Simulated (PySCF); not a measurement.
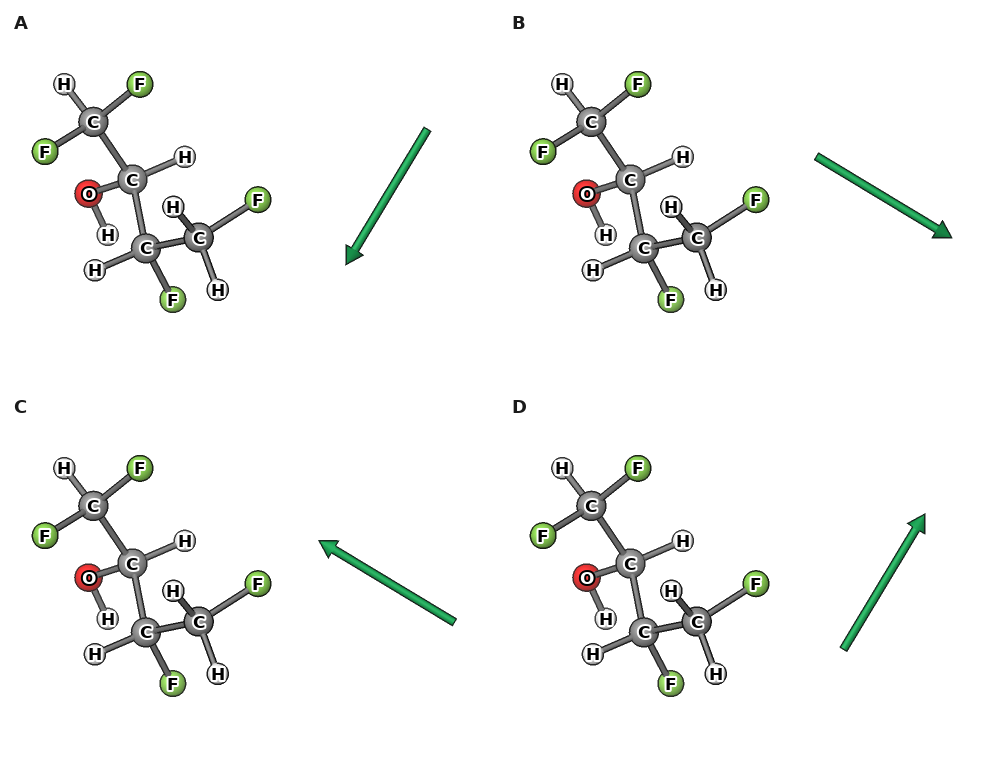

The same molecule four times, each with an arrow. Computed geometry: GFN2-xTB optimisation. No frequency run is at hand to confirm it as a minimum. Method: B3LYP/def2-SVPD, gas phase (PySCF 2.14.0).

**Which arrow points along the dipole moment, from the negative to the positive end?**

A. The dipole moment is 0.98 D.

Cost: the TDDFT B3LYP/def2-SVPD run behind this (15 atoms in its input) took 56 s on one thread (processor not recorded).
